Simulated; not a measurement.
## Run report: W4S8O, geometry relaxation (part 1 of 3)

W4S8O (slab, 13 atoms in the cell), computed with DFT PBE+D3(BJ), scalar-relativistic, plane waves, PAW, PAW set soft_1, spin-polarised.

The input holds or restrains some coordinates. Forces given for the steps count only the free coordinates. Figures and captions count atoms from 1; the log counts them from 0 in places.

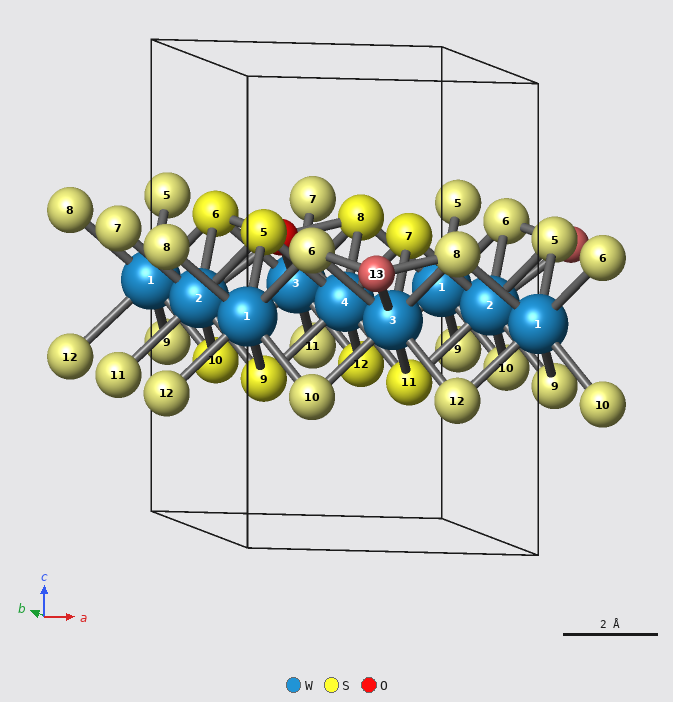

Fig. 1: The structure as given in the input (ball-and-stick view of the cell of the calculation, with the vacuum cut short, seen slightly off an axis; neighbours outside the cell are drawn fainter; atoms are numbered from 1 in the order of the input). An atom can appear more than once, as a periodic image.

**Key numbers**

- outcome: converged under the restraints of the input
- electrons treated: 110
- free energy: −49335.9882 eV
- work function, top face: 6.47 eV
- work function, bottom face: 5.50 eV
- Fermi energy: −0.147 eV
- gap on the k-point mesh: 0.04 eV by band count, under the smearing
- net moment of the cell: 2.00 μB
- integrated absolute moment: 2.05 μB
- final volume: 645.02 Å³
- work function (upper face): 6.47 eV
- largest force (length of the vector) at the end, held atoms and coordinates included: 0.236 eV/Å
- hardware: 4 threads of Arm Neoverse V2, 24 GiB of memory available, shared host
- wall time: 4.5 min (CPU time 18 min)
- peak memory: 1.6 GiB

**Notes**

The program warns: some starting moments were not kept; the exchange-correlation potential is rough where the density is thin. Spin–orbit coupling is left out, which matters for W.

**Input**
```yaml
crystal:
  lattice:
    - [6.3191888688, -1.0e-10, 0.0]
    - [-3.1595944344, 5.4725780917, 0.0]
    - [0.0, 0.0, 18.6518815656]
  atoms:
    - { symbol: W, position: [0.0, 0.0, 0.2989478977] }
    - { symbol: W, position: [0.0, 0.5, 0.2989478977] }
    - { symbol: W, position: [0.5, 0.0, 0.2989478977] }
    - { symbol: W, position: [0.5, 0.5, 0.2989478977] }
    - { symbol: S, position: [0.1666666667, 0.3333333333, 0.3834402197] }
    - { symbol: S, position: [0.1666666667, 0.8333333333, 0.3834402197] }
    - { symbol: S, position: [0.6666666667, 0.3333333333, 0.3834402197] }
    - { symbol: S, position: [0.6666666667, 0.8333333333, 0.3834402197] }
    - { symbol: S, position: [0.1666666667, 0.3333333333, 0.2144555758] }
    - { symbol: S, position: [0.1666666667, 0.8333333333, 0.2144555758] }
    - { symbol: S, position: [0.6666666667, 0.3333333333, 0.2144555758] }
    - { symbol: S, position: [0.6666666667, 0.8333333333, 0.2144555758] }
    - { symbol: O, position: [0.3333333333, 0.6666666667, 0.3651358102], spin: 2.0 }
basis:
  ecutwfc: 420
kpoints:
  mp_grid: { grid: [6, 6, 1] }
hamiltonian:
  xc: pbe
  pseudopotentials: { kind: paw, paw: { folder: soft_1 } }
  dispersion: d3bj
scf:
  occupations: { method: gaussian, width: 0.05 }
output:
  forces: true
  eigenvalues: true
  populations: true
  write_density: true
  write_potential: true
  elf: true
  volumetric_format: npy
magnetization:
  spin_polarized: true
relax:
  adjacent_minimum: "off"
  f_tol: 0.025
  max_steps: 16
  constraints:
    - { sites: [0, 1, 2, 3, 4, 5, 6, 7, 8, 9, 10, 11] }
    - { sites: [12], fix: xy }
efield:
  axis: 3
  dipole_correction: true
  ramp_width: 0.04
```

Run as:
```bash
dft run input.yaml --threads 4 --pin off --max-ram 12288MiB --backend cpu --events-out ev --progress --plain --runs-dir out
```

**The program's output**
```
Engine: dft, aarch64-unknown-linux-gnu
Pseudopotentials: kind: paw
Pseudopotential: W, paw, valence charge 14, recommended cutoff 420 eV (normal), [file]
Pseudopotential: S, paw, valence charge 6, recommended cutoff 420 eV (normal), [file]
Pseudopotential: O, paw, valence charge 6, recommended cutoff 420 eV (normal), [file]
Functional definition: PBE
  parameter kappa = 0.804
  parameter beta = 0.06672455060314922
  exchange = pbe_x(kappa = kappa, mu = beta*pi^2/3)
  correlation = pbe_c(beta = beta)
Crystal: 13 atoms, lattice volume = 645.024 Å³
Basis set: ecut = 420 eV, 12639 PW (Γ), exchange–correlation on 90×90×250 points (8 copies of the dense FFT grid, shifted against one another)
Bands: 69, of which v1, the nominal top of the filled ones, is band 55 counted from 1 (54 counted from 0)
Symmetry: 6 space group operations
k-points: 7 of 36 (time reversal used)
Non-local potential: W, projectors of the file, l = 0: 3, l = 1: 2, l = 2: 2, l = 3: 1
Non-local potential: S, projectors of the file, l = 0: 2, l = 1: 2, l = 2: 1
Non-local potential: O, projectors of the file, l = 0: 2, l = 1: 2, l = 2: 1
PAW form: soft (Blöchl's): semilocal exchange-correlation on the pseudo side does not see the compensation charge
PAW one-centre angular grid: W, 590 points (default); XC on 64 Gauss nodes
PAW one-centre angular grid: S, 110 points (default); XC on 64 Gauss nodes
PAW one-centre angular grid: O, 110 points (default); XC on 64 Gauss nodes
Initial density: superposition of atomic densities (neutral atoms: chi_scale 0, normalization atom)
Starting moments: Σ|m| = 2 μB on 1 of 13 sites
Initial wavefunctions: pseudopotential atomic-orbital guess
Functional: x = pbe(κ = 0.804, μ = 0.2195149727645171), c = pbe(β = 0.06672455060314922)
SCF iter   1: F=—  HF=-49330.643439 eV  |F-HF|=—  |Δ(HF+E_count)|=         —  Δρ=2.16e-2 (↑1.70e-2 ↓2.16e-2)  dr2=6.16e0  dr2_m=1.05e0  M=1.979 μB ∫|m|=1.985 μB  β_m=1.00  ethr=3.10e-3  p=0.000 e·Å  D=1.49e-7 V/Å  ΔV_dip=-0.00 eV  dr2_dipole=1.06e-1  V_vac-E_F(+/−)=5.72/5.72 eV  ⟨swp⟩=12.7  Hψ=5860  notcnv=0
Mixer restart at iter 1: flushing history
efield: sawtooth ramp at fractional position 0.7789 (placed from the atoms, in the widest stretch of the axis that holds none; the zero of the levels goes with the place), width 0.0400; the density the first Hamiltonian is built on has a dipole p = 0.000 e·Å; the dipole correction subtracts the counter field D = 1.49e-7 V/Å, which shifts the + side's vacuum level by -0.00 eV against the − side's; the planar-averaged density in the ramp window peaks in size at 2.4e-7 e/Å³
preconditioner: auto → LDOS  [metal: Δε(μ)=0.020 eV  Ē_g=8.822 eV  σ=0.050 eV  W_gap=0.22  n_scr=84 (ndim 8)  ℏωp=12.7 eV  f_vac=0.633  D(μ)=1.98/eV (n_scr^D=4)]
spin=Collinear: LDOS preconditioning applied to the charge; magnetization (m = ρ↑ − ρ↓) channel mixes plain (no charge-response kernel on spin).
SCF iter   2: F=—  HF=-49330.813005 eV  |F-HF|=—  |Δ(HF+E_count)|=   1.70e-1  Δρ=9.43e-3 (↑8.23e-3 ↓9.43e-3)  dr2=1.44e0  dr2_m=6.47e-2  M=1.930 μB ∫|m|=1.950 μB  β_m=0.39  ethr=3.10e-3  p=0.068 e·Å  D=1.90e-2 V/Å  ΔV_dip=-0.35 eV  dr2_dipole=8.11e-4  V_vac-E_F(+/−)=4.92/5.28 eV  ⟨swp⟩=2.9  Hψ=1744  notcnv=0  defer=89
density mixer auto → msr1: a metal under ldos (density of states about μ 0.64 of a free-electron gas's, 84 screened modes)
SCF iter   3: F=—  HF=-49331.544259 eV  |F-HF|=—  |Δ(HF+E_count)|=   7.31e-1  Δρ=4.41e-3 (↑3.95e-3 ↓4.41e-3)  dr2=2.38e-1  dr2_m=1.64e-2  M=1.844 μB ∫|m|=1.874 μB  β_m=0.55  ethr=1.31e-3  p=0.068 e·Å  D=1.92e-2 V/Å  ΔV_dip=-0.36 eV  dr2_dipole=1.24e-4  V_vac-E_F(+/−)=4.59/4.95 eV  ⟨swp⟩=2.8  Hψ=1652  notcnv=0  defer=89
SCF iter   4: F=—  HF=-49331.849077 eV  |F-HF|=—  |Δ(HF+E_count)|=         —  Δρ=3.53e-3 (↑3.53e-3 ↓1.69e-3)  dr2=8.41e-2  dr2_m=2.27e-2  M=1.454 μB ∫|m|=1.487 μB  β_m=0.55  ethr=2.16e-4  p=0.068 e·Å  D=1.90e-2 V/Å  ΔV_dip=-0.35 eV  dr2_dipole=1.12e-4  V_vac-E_F(+/−)=4.58/4.93 eV  ⟨swp⟩=2.1  Hψ=1627  notcnv=0  defer=90
SCF iter   5: F=—  HF=-49331.810740 eV  |F-HF|=—  |Δ(HF+E_count)|=   3.83e-2  Δρ=1.76e-3 (↑1.76e-3 ↓9.98e-4)  dr2=3.26e-2  dr2_m=4.86e-3  M=1.454 μB ∫|m|=1.479 μB  β_m=0.77  ethr=7.65e-5  p=0.066 e·Å  D=1.85e-2 V/Å  ΔV_dip=-0.35 eV  dr2_dipole=1.34e-5  V_vac-E_F(+/−)=4.59/4.93 eV  ⟨swp⟩=1.9  Hψ=1225  notcnv=0  defer=90
SCF iter   6: F=—  HF=-49331.805745 eV  |F-HF|=—  |Δ(HF+E_count)|=   4.99e-3  Δρ=3.81e-4 (↑3.81e-4 ↓2.99e-4)  dr2=1.53e-3  dr2_m=4.85e-4  M=1.399 μB ∫|m|=1.416 μB  β_m=0.71  ethr=2.96e-5  p=0.065 e·Å  D=1.82e-2 V/Å  ΔV_dip=-0.34 eV  dr2_dipole=4.01e-5  V_vac-E_F(+/−)=4.59/4.93 eV  ⟨swp⟩=2.5  Hψ=1635  notcnv=0  defer=90
SCF iter   7: F=—  HF=-49331.805981 eV  |F-HF|=—  |Δ(HF+E_count)|=   2.35e-4  Δρ=2.62e-4 (↑1.27e-4 ↓2.62e-4)  dr2=3.03e-4  dr2_m=1.66e-4  M=1.380 μB ∫|m|=1.397 μB  β_m=0.75  ethr=1.39e-6  p=0.064 e·Å  D=1.81e-2 V/Å  ΔV_dip=-0.34 eV  dr2_dipole=2.11e-5  V_vac-E_F(+/−)=4.61/4.94 eV  ⟨swp⟩=3.3  Hψ=2191  notcnv=0  defer=91
SCF iter   8: F=—  HF=-49331.806066 eV  |F-HF|=—  |Δ(HF+E_count)|=   8.50e-5  Δρ=1.54e-4 (↑9.56e-5 ↓1.54e-4)  dr2=1.14e-4  dr2_m=7.51e-5  M=1.364 μB ∫|m|=1.380 μB  β_m=0.87  ethr=2.75e-7  p=0.064 e·Å  D=1.80e-2 V/Å  ΔV_dip=-0.34 eV  dr2_dipole=2.30e-6  V_vac-E_F(+/−)=4.61/4.94 eV  ⟨swp⟩=2.1  Hψ=1409  notcnv=0  defer=91
SCF iter   9: F=—  HF=-49331.806117 eV  |F-HF|=—  |Δ(HF+E_count)|=   5.07e-5  Δρ=5.94e-5 (↑5.76e-5 ↓5.94e-5)  dr2=2.36e-5  dr2_m=1.68e-5  M=1.347 μB ∫|m|=1.362 μB  β_m=0.85  ethr=1.04e-7  p=0.064 e·Å  D=1.79e-2 V/Å  ΔV_dip=-0.33 eV  dr2_dipole=2.10e-8  V_vac-E_F(+/−)=4.61/4.94 eV  ⟨swp⟩=2.9  Hψ=1869  notcnv=0  defer=91
SCF iter  10: F=—  HF=-49331.806124 eV  |F-HF|=—  |Δ(HF+E_count)|=   7.38e-6  Δρ=3.00e-5 (↑3.00e-5 ↓2.71e-5)  dr2=4.97e-6  dr2_m=4.30e-6  M=1.339 μB ∫|m|=1.354 μB  β_m=0.85  ethr=2.15e-8  p=0.064 e·Å  D=1.79e-2 V/Å  ΔV_dip=-0.33 eV  dr2_dipole=9.80e-8  V_vac-E_F(+/−)=4.61/4.94 eV  ⟨swp⟩=2.6  Hψ=1876  notcnv=0  defer=91
SCF iter  11: F=—  HF=-49331.806126 eV  |F-HF|=—  |Δ(HF+E_count)|=   1.88e-6  Δρ=8.95e-6 (↑7.10e-6 ↓8.95e-6)  dr2=5.55e-7  dr2_m=3.09e-7  M=1.335 μB ∫|m|=1.349 μB  β_m=0.88  ethr=4.52e-9  p=0.064 e·Å  D=1.79e-2 V/Å  ΔV_dip=-0.33 eV  dr2_dipole=1.38e-8  V_vac-E_F(+/−)=4.61/4.94 eV  ⟨swp⟩=2.7  Hψ=1939  notcnv=0  defer=91
SCF iter  12: F=-49331.806126 eV  HF=-49331.806126 eV  |F-HF|=6.09e-8  |Δ(HF+E_count)|=   4.01e-7  Δρ=2.40e-6 (↑1.81e-6 ↓2.40e-6)  dr2=1.62e-7  dr2_m=5.42e-9  M=1.333 μB ∫|m|=1.348 μB  ethr=5.04e-10  p=0.064 e·Å  D=1.79e-2 V/Å  ΔV_dip=-0.33 eV  dr2_dipole=3.97e-9  V_vac-E_F(+/−)=4.61/4.94 eV  ⟨swp⟩=21.5  Hψ=9925  notcnv=0
SCF 1 converged in 12 iterations: F = -49331.806126 eV  dr2 = 1.62e-7
  greatest PAW one-centre occupation: 0.999 electrons in one spin orbital (limit 2), on the W atom at site 3 (counted from 0), in its partial waves of l = 0
relax step   1: F+E_penalty+E_count = -49331.80612611 eV  Δ(F+E_penalty+E_count) = +0.000e0 eV  max|allowed force component| = 6.544e-1 eV/Å  Δτ_max = 0.0000 Å  (12 SCF iters, dr2 threshold 1.56e-5 eV, accepted)
Initial density: handed on by an earlier stage of this run
Starting moments: Σ|m| = 2 μB on 1 of 13 sites; this step starts from the density that it was given
Initial wavefunctions: those handed on with the density
iter 1 solved again at ethr=5.57e-6 eV; its pass at ethr=3.10e-3 eV (dr2=6.13e-3 eV) is discarded
SCF iter   1: F=—  HF=-49331.828424 eV  |F-HF|=—  |Δ(HF+E_count)|=         —  Δρ=1.63e-3 (↑1.45e-3 ↓1.63e-3)  dr2=6.24e-3  dr2_m=1.13e-2  M=1.194 μB ∫|m|=1.211 μB  β_m=1.00  ethr=5.57e-6  p=0.064 e·Å  D=1.79e-2 V/Å  ΔV_dip=-0.33 eV  dr2_dipole=3.90e-5  V_vac-E_F(+/−)=4.64/4.98 eV  ⟨swp⟩=3.0  Hψ=3317  notcnv=0  defer=93
efield: sawtooth ramp at fractional position 0.7789 (handed on by an earlier solve), width 0.0400; the density the first Hamiltonian is built on has a dipole p = 0.064 e·Å; the dipole correction subtracts the counter field D = 1.79e-2 V/Å, which shifts the + side's vacuum level by -0.33 eV against the − side's; the planar-averaged density in the ramp window peaks in size at 1.9e-7 e/Å³
preconditioner: auto → LDOS  [metal: Δε(μ)=0.025 eV  Ē_g=8.567 eV  σ=0.050 eV  W_gap=0.28  n_scr=64 (ndim 8)  ℏωp=12.7 eV  f_vac=0.642  D(μ)=10.33/eV (n_scr^D=52)]
spin=Collinear: LDOS preconditioning applied to the charge; magnetization (m = ρ↑ − ρ↓) channel mixes plain (no charge-response kernel on spin).
SCF iter   2: F=—  HF=-49331.837430 eV  |F-HF|=—  |Δ(HF+E_count)|=         —  Δρ=5.54e-4 (↑4.91e-4 ↓5.54e-4)  dr2=3.68e-3  dr2_m=2.34e-4  M=1.166 μB ∫|m|=1.178 μB  β_m=0.30  ethr=5.57e-6  p=0.063 e·Å  D=1.77e-2 V/Å  ΔV_dip=-0.33 eV  dr2_dipole=6.17e-5  V_vac-E_F(+/−)=4.66/4.99 eV  ⟨swp⟩=2.0  Hψ=1517  notcnv=0  defer=93
Mixer restart at iter 2: flushing history
density mixer auto → msr1: a metal under ldos (density of states about μ 0.71 of a free-electron gas's, 84 screened modes)
SCF iter   3: F=—  HF=-49331.837547 eV  |F-HF|=—  |Δ(HF+E_count)|=   1.18e-4  Δρ=3.95e-4 (↑3.38e-4 ↓3.95e-4)  dr2=2.12e-3  dr2_m=1.31e-4  M=1.164 μB ∫|m|=1.176 μB  β_m=0.62  ethr=3.35e-6  p=0.063 e·Å  D=1.76e-2 V/Å  ΔV_dip=-0.33 eV  dr2_dipole=5.48e-5  V_vac-E_F(+/−)=4.66/4.99 eV  ⟨swp⟩=1.1  Hψ=968  notcnv=0  defer=93
SCF iter   4: F=—  HF=-49331.837670 eV  |F-HF|=—  |Δ(HF+E_count)|=   1.23e-4  Δρ=1.22e-4 (↑8.00e-5 ↓1.22e-4)  dr2=4.22e-4  dr2_m=9.78e-6  M=1.156 μB ∫|m|=1.166 μB  β_m=0.81  ethr=1.93e-6  p=0.063 e·Å  D=1.78e-2 V/Å  ΔV_dip=-0.33 eV  dr2_dipole=1.04e-5  V_vac-E_F(+/−)=4.66/4.99 eV  ⟨swp⟩=2.0  Hψ=1518  notcnv=0  defer=93
SCF iter   5: F=—  HF=-49331.837657 eV  |F-HF|=—  |Δ(HF+E_count)|=   1.30e-5  Δρ=3.84e-5 (↑3.84e-5 ↓3.84e-5)  dr2=1.09e-4  dr2_m=4.00e-7  M=1.152 μB ∫|m|=1.162 μB  β_m=0.75  ethr=3.83e-7  p=0.063 e·Å  D=1.77e-2 V/Å  ΔV_dip=-0.33 eV  dr2_dipole=7.13e-6  V_vac-E_F(+/−)=4.66/4.99 eV  ⟨swp⟩=2.2  Hψ=1395  notcnv=0  defer=93
iter 6 did not close the SCF: its close was put off for a magnetic moment that had not settled (scf_convergence_deferred on its scf_iter line)
SCF iter   6: F=-49331.837651 eV  HF=-49331.837654 eV  |F-HF|=3.66e-6  |Δ(HF+E_count)|=   2.81e-6  Δρ=2.30e-5 (↑2.30e-5 ↓2.29e-5)  dr2=9.07e-6  dr2_m=5.41e-7  M=1.151 μB ∫|m|=1.161 μB  β_m=0.85  ethr=2.43e-8  p=0.064 e·Å  D=1.78e-2 V/Å  ΔV_dip=-0.33 eV  dr2_dipole=3.95e-7  V_vac-E_F(+/−)=4.66/4.99 eV  ⟨swp⟩=21.4  Hψ=10899  notcnv=0
SCF iter   7: F=-49331.837654 eV  HF=-49331.837656 eV  |F-HF|=1.74e-6  |Δ(HF+E_count)|=   1.54e-6  Δρ=1.05e-5 (↑9.22e-6 ↓1.05e-5)  dr2=3.67e-6  dr2_m=6.29e-8  M=1.152 μB ∫|m|=1.162 μB  ethr=8.24e-9  p=0.064 e·Å  D=1.79e-2 V/Å  ΔV_dip=-0.33 eV  dr2_dipole=2.40e-7  V_vac-E_F(+/−)=4.66/4.99 eV  ⟨swp⟩=11.8  Hψ=8652  notcnv=0
SCF 2 converged in 7 iterations: F = -49331.837654 eV  dr2 = 3.67e-6
  greatest PAW one-centre occupation: 0.999 electrons in one spin orbital (limit 2), on the W atom at site 0 (counted from 0), in its partial waves of l = 0
relax step   2: F+E_penalty+E_count = -49331.83765425 eV  Δ(F+E_penalty+E_count) = -3.153e-2 eV  max|allowed force component| = 1.122e0 eV/Å  Δτ_max = 0.0352 Å  (7 SCF iters, dr2 threshold 2.68e-5 eV, accepted)
[... from here on the SCF iterations and repeated set-up lines of each step are left out, up to the last step ...]
SCF 3 converged in 11 iterations: F = -49331.984883 eV  dr2 = 7.23e-7
relax step   3: F+E_penalty+E_count = -49331.98488333 eV  Δ(F+E_penalty+E_count) = -1.472e-1 eV  max|allowed force component| = 2.112e0 eV/Å  Δτ_max = 0.0845 Å  (11 SCF iters, dr2 threshold 7.87e-5 eV, accepted)
SCF 4 converged in 13 iterations: F = -49332.409022 eV  dr2 = 3.30e-8
relax step   4: F+E_penalty+E_count = -49332.40902203 eV  Δ(F+E_penalty+E_count) = -4.241e-1 eV  max|allowed force component| = 2.625e0 eV/Å  Δτ_max = 0.1804 Å  (13 SCF iters, dr2 threshold 1.00e-4 eV, accepted)
SCF 5 converged in 10 iterations: F = -49332.948984 eV  dr2 = 1.98e-6
relax step   5: F+E_penalty+E_count = -49332.94898408 eV  Δ(F+E_penalty+E_count) = -5.400e-1 eV  max|allowed force component| = 2.971e0 eV/Å  Δτ_max = 0.1950 Å  (10 SCF iters, dr2 threshold 1.00e-4 eV, accepted)
SCF 6 converged in 8 iterations: F = -49333.602087 eV  dr2 = 4.00e-6
relax step   6: F+E_penalty+E_count = -49333.60208724 eV  Δ(F+E_penalty+E_count) = -6.531e-1 eV  max|allowed force component| = 3.589e0 eV/Å  Δτ_max = 0.1950 Å  (8 SCF iters, dr2 threshold 1.00e-4 eV, accepted)
SCF 7 converged in 7 iterations: F = -49334.292159 eV  dr2 = 1.94e-5
relax step   7: F+E_penalty+E_count = -49334.29215933 eV  Δ(F+E_penalty+E_count) = -6.901e-1 eV  max|allowed force component| = 3.401e0 eV/Å  Δτ_max = 0.1950 Å  (7 SCF iters, dr2 threshold 1.00e-4 eV, accepted)
SCF 8 converged in 7 iterations: F = -49334.903572 eV  dr2 = 1.18e-5
relax step   8: F+E_penalty+E_count = -49334.90357185 eV  Δ(F+E_penalty+E_count) = -6.114e-1 eV  max|allowed force component| = 2.817e0 eV/Å  Δτ_max = 0.1950 Å  (7 SCF iters, dr2 threshold 1.00e-4 eV, accepted)
SCF 9 converged in 6 iterations: F = -49335.378419 eV  dr2 = 4.48e-5
relax step   9: F+E_penalty+E_count = -49335.37841851 eV  Δ(F+E_penalty+E_count) = -4.748e-1 eV  max|allowed force component| = 2.036e0 eV/Å  Δτ_max = 0.1950 Å  (6 SCF iters, dr2 threshold 1.00e-4 eV, accepted)
SCF 10 converged in 7 iterations: F = -49335.706038 eV  dr2 = 2.35e-5
relax step  10: F+E_penalty+E_count = -49335.70603841 eV  Δ(F+E_penalty+E_count) = -3.276e-1 eV  max|allowed force component| = 1.264e0 eV/Å  Δτ_max = 0.2000 Å  (7 SCF iters, dr2 threshold 1.00e-4 eV, accepted)
SCF 11 converged in 7 iterations: F = -49335.900909 eV  dr2 = 1.63e-5
relax step  11: F+E_penalty+E_count = -49335.90090891 eV  Δ(F+E_penalty+E_count) = -1.949e-1 eV  max|allowed force component| = 6.286e-1 eV/Å  Δτ_max = 0.2000 Å  (7 SCF iters, dr2 threshold 1.00e-4 eV, accepted)
SCF 12 converged in 8 iterations: F = -49335.974929 eV  dr2 = 4.18e-6
```
